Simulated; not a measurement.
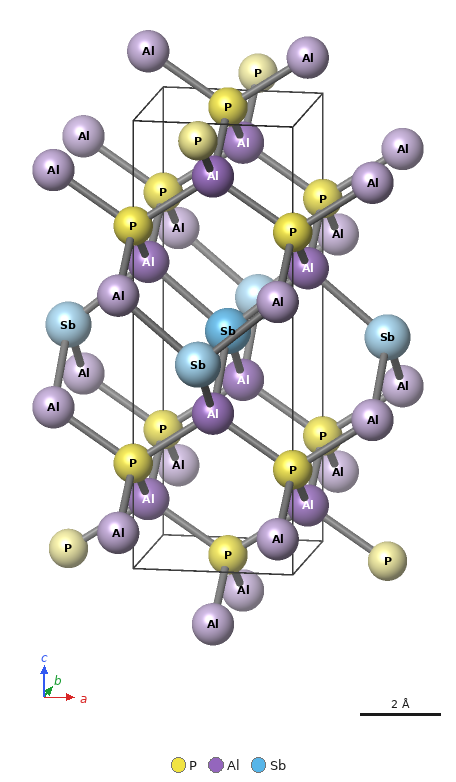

*The structure as given in the input (ball-and-stick view of the cell of the calculation, seen slightly off an axis; neighbours outside the cell are drawn fainter). An atom can appear more than once, as a periodic image.*

Single-point calculation of Al$_{4}$SbP$_{3}$

Al$_{4}$SbP$_{3}$ (P-4m2, 8 atoms in the cell), computed with DFT, PBE, plane waves, PAW, no spin polarisation.

The structure was built on a prototype by a generator; it need not be a known phase. The geometry comes from this level: r2SCAN (a point of a series of volumes). It belongs to a series of runs on one base structure; here: volume +8%.

The input
```yaml
crystal:
  lattice:
    - [4.1008633007, 0.0, 0.0]
    - [0.0, 4.1008633007, 0.0]
    - [0.0, 0.0, 11.5759753188]
  atoms:
    - { symbol: P, position: [0.0, 0.0, 0.235024048] }
    - { symbol: Al, position: [0.0, 0.5, 0.117367492] }
    - { symbol: P, position: [0.5, 0.5, 0.0] }
    - { symbol: Al, position: [0.5, 0.0, 0.882632508] }
    - { symbol: P, position: [0.0, 0.0, 0.764975952] }
    - { symbol: Al, position: [0.0, 0.5, 0.6470439371] }
    - { symbol: Sb, position: [0.5, 0.5, 0.5] }
    - { symbol: Al, position: [0.5, 0.0, 0.3529560629] }
kpoints:
  mp_grid: { grid: [2, 2, 2] }
hamiltonian:
  xc: pbe
scf:
  occupations: { method: fermi_dirac, width: 0.02 }
  n_extra_bands: 6
output:
  forces: true
  stress: true
  eigenvalues: true
basis:
  ecutwfc: 260
```

Machine: 2 threads of Arm Neoverse V2, 24 GiB of memory available, shared host.

Launch command:
```bash
dft run input.yaml --threads 2 --pin off --max-ram 3686MiB --backend cpu --events-out ev --progress --plain --runs-dir out
```

Log
```
Warning: basis.ecutwfc = 260 eV is below the records' recommended 420 eV, and the density's cutoff is lower with it unless basis.ecutrho_ratio is high enough to keep the records' density cutoff: compare with a run at a higher cutoff
scf.n_extra_bands = 6 over 21 filled bands (N_el = 42.0): the run solves 27 bands
Engine: dft, aarch64-unknown-linux-gnu
Pseudopotentials: kind: paw
Pseudopotential: P, paw, valence charge 5, recommended cutoff 420 eV (normal), P.paw
Pseudopotential: Al, paw, valence charge 3, recommended cutoff 420 eV (normal), Al.paw
Pseudopotential: Sb, paw, valence charge 15, recommended cutoff 420 eV (normal), Sb.paw
Functional definition: PBE
  parameter kappa = 0.804
  parameter beta = 0.06672455060314922
  exchange = pbe_x(kappa = kappa, mu = beta*pi^2/3)
  correlation = pbe_c(beta = beta)
Crystal: 8 atoms, lattice volume = 194.674 Å³
Basis set: ecut = 260 eV, 1839 PW (Γ), exchange–correlation on 48×48×128 points (8 copies of the dense FFT grid, shifted against one another)
Bands: 27, of which v1, the nominal top of the filled ones, is band 21 counted from 1 (20 counted from 0)
Symmetry: 8 space group operations
Space group: P-4m2 (ITA 115), of the structure as read, at distance tolerance 5.8e-5 Å
k-points: 6 of 8
Non-local potential: P, projectors of the file, l = 0: 2, l = 1: 2, l = 2: 2
Non-local potential: Al, projectors of the file, l = 0: 2, l = 1: 2, l = 2: 1
Non-local potential: Sb, projectors of the file, l = 0: 2, l = 1: 2, l = 2: 2, l = 3: 2
PAW form: soft (Blöchl's): semilocal exchange-correlation on the pseudo side does not see the compensation charge
PAW one-centre angular grid: P, 110 points (default); XC on 64 Gauss nodes
PAW one-centre angular grid: Al, 110 points (default); XC on 64 Gauss nodes
PAW one-centre angular grid: Sb, 590 points (default); XC on 64 Gauss nodes
Initial density: superposition of atomic densities (neutral atoms: chi_scale 0, normalization atom), corrected by the library's trained network
Initial wavefunctions: pseudopotential atomic-orbital guess
Functional: x = pbe(κ = 0.804, μ = 0.2195149727645171), c = pbe(β = 0.06672455060314922)
SCF iter   1: F=—  HF=-10901.438620 eV  |F-HF|=—  |Δ(HF+E_count)|=         —  Δρ=7.63e-3  dr2=9.41e-2  ethr=1.77e-3  ⟨swp⟩=8.2  Hψ=887  notcnv=0
preconditioner: auto → Resta (q_TF=auto, 2.113 Å⁻¹)  ε∞=5.6  [insulator: Δε(μ)=0.951 eV  Ē_g=7.055 eV  σ=0.020 eV  W_gap=1.00  n_scr=26 (ndim 8)  ℏωp=15.1 eV  f_vac=0.000  D(μ)=0.00/eV (n_scr^D=0)  ε∞_Penn≈5.6]
SCF iter   2: F=—  HF=-10901.428364 eV  |F-HF|=—  |Δ(HF+E_count)|=   1.03e-2  Δρ=4.06e-3  dr2=2.99e-2  ethr=2.24e-4  ⟨swp⟩=3.0  Hψ=359  notcnv=0  defer=6
SCF iter   3: F=—  HF=-10901.429840 eV  |F-HF|=—  |Δ(HF+E_count)|=   1.48e-3  Δρ=6.95e-4  dr2=1.18e-3  ethr=7.13e-5  ⟨swp⟩=3.2  Hψ=281  notcnv=0  defer=10
SCF iter   4: F=—  HF=-10901.430350 eV  |F-HF|=—  |Δ(HF+E_count)|=   5.09e-4  Δρ=1.71e-4  dr2=7.26e-5  ethr=2.81e-6  ⟨swp⟩=2.5  Hψ=265  notcnv=0  defer=10
SCF iter   5: F=—  HF=-10901.431511 eV  |F-HF|=—  |Δ(HF+E_count)|=   1.16e-3  Δρ=4.23e-5  dr2=8.37e-6  ethr=1.73e-7  ⟨swp⟩=2.2  Hψ=267  notcnv=0  defer=10
SCF iter   6: F=—  HF=-10901.431518 eV  |F-HF|=—  |Δ(HF+E_count)|=   7.42e-6  Δρ=1.34e-5  dr2=7.46e-7  ethr=1.99e-8  ⟨swp⟩=2.0  Hψ=231  notcnv=0  defer=10
SCF iter   7: F=-10901.431519 eV  HF=-10901.431519 eV  |F-HF|=4.11e-8  |Δ(HF+E_count)|=   8.80e-7  Δρ=3.46e-6  dr2=4.33e-8  ethr=2.38e-10  ⟨swp⟩=11.3  Hψ=792  notcnv=0
SCF 1 converged in 7 iterations: F = -10901.431519 eV  dr2 = 4.33e-8
  greatest PAW one-centre occupation: 1.005 electrons in one spin orbital (limit 2), on the Sb atom at site 6 (counted from 0), in its partial waves of l = 2
SCF converged after 7 iterations
Free energy (F): -10901.431519 eV
Harris-Foulkes:  -10901.431519 eV  (|F-HF|=4.11e-8)
Internal energy: -10901.431519 eV  (E = F + TS)
E sigma→0 (E₀):  -10901.431519 eV
Fermi energy:    5.702345 eV
--- Per-component energies (eV) ---
  E_band       = -208.953353
  E_kinetic    = 509.871906
  E_local      = -2703.370900  (includes V_loc(G=0)·N_el)
  E_nonlocal   = 502.010403
  E_hartree    = 1204.560219
  E_xc         = -479.222219
  E_vxc        = -390.844161  (∫ρ·V_xc dr)
  E_paw        = -8154.062383  (= ΣΔE_a)
  E_vpaw       = -535.736832  (= ΣTr[D̂ρ^β])
  E_aug_tail   = -0.000020  (compensation charges beyond the density's cutoff)
  E_ewald      = -1781.218525
  E_smearing   = -0.000000  (= −TS)
  E_closure    = -0.000000  (closes the sum)
  Σ components = -10901.431519   (vs F -10901.431519, Δ=0.00e0)
--- Forces (eV/Å), atoms counted from 1 ---
  atom   1  P      0.00000000     0.00000000    -0.04735213
  atom   2  Al    -0.00000000     0.00000000     0.02764766
  atom   3  P      0.00000000    -0.00000000    -0.00000000
  atom   4  Al    -0.00000000     0.00000000    -0.02764766
  atom   5  P      0.00000000     0.00000000     0.04735213
  atom   6  Al    -0.00000000     0.00000000     0.03317958
  atom   7  Sb     0.00000000    -0.00000000    -0.00000000
  atom   8  Al    -0.00000000     0.00000000    -0.03317958
  max |Σ_I F_I| component: 2.23e-18 eV/Å
--- Stress (GPa, compression-positive) ---
        0.063385      -0.000000       0.000000
       -0.000000       0.063385      -0.000000
        0.000000      -0.000000      -6.237820
  P = ⅓ Tr σ = -2.0370 GPa (-20.370 kbar)
--- Band table (eV; the first three rows and the last of 6) ---
  k-point 0: bands = ["-22.7735", "-22.7676", "-22.7676", "-22.7097", "-22.6817", "-6.2107", "-5.5334", "-5.0891", "-3.9572", "-0.3601", "1.7381", "1.8325", "2.5179", "2.5179", "3.1681", "3.1681", "3.7566", "3.7566", "4.7122", "5.1847", "5.1847", "6.1407", "6.6563", "6.7424", "7.3164", "7.3826", "8.2227"]
  k-point 1: bands = ["-22.7912", "-22.7734", "-22.7734", "-22.7250", "-22.6919", "-6.1558", "-5.7676", "-4.7273", "-4.2043", "0.2388", "0.4155", "2.5578", "2.5578", "3.0213", "3.0213", "3.4477", "3.4967", "3.9523", "3.9523", "5.0375", "5.0375", "6.3712", "6.5082", "7.1649", "7.2820", "7.8679", "8.0062"]
  k-point 2: bands = ["-22.7836", "-22.7807", "-22.7749", "-22.7073", "-22.6789", "-5.0033", "-4.9993", "-4.9240", "-3.8816", "-0.5558", "-0.3806", "0.4400", "0.6602", "2.1770", "2.1838", "3.5145", "3.5204", "3.5831", "3.9750", "4.0317", "5.2635", "6.5756", "6.8245", "7.7025", "8.3453", "8.9460", "9.0459"]
  k-point 5: bands = ["-22.7836", "-22.7682", "-22.7682", "-22.7049", "-22.6924", "-4.4126", "-4.4021", "-4.3744", "-3.0278", "-0.4840", "-0.4840", "-0.1202", "-0.1202", "2.1903", "2.1903", "2.2731", "2.3109", "2.4995", "2.5200", "2.5200", "2.7759", "7.0668", "7.2633", "7.3228", "7.5955", "7.7875", "7.7875"]
```

Results in brief

| quantity | value |
| --- | --- |
| outcome | converged |
| space group (tolerance 0.01 Å) | P-4m2 (115) |
| electrons treated | 42 |
| free energy | −10901.4315 eV |
| Fermi energy | 5.702 eV |
| gap on the k-point mesh | 0.86 eV |
| pressure | −2.04 GPa |
| largest force (length of the vector) | 0.047 eV/Å |
| wall time | 0.73 s (CPU time 1.3 s) |
| peak memory | 0.33 GiB |

Notes

Warnings of the run: the cutoff is below the recommended one. So coarse a mesh can miss the band edges, so the true gap of this method can be much smaller, or zero. The k-point mesh is coarse for a cell of this size, so the results may not be converged.
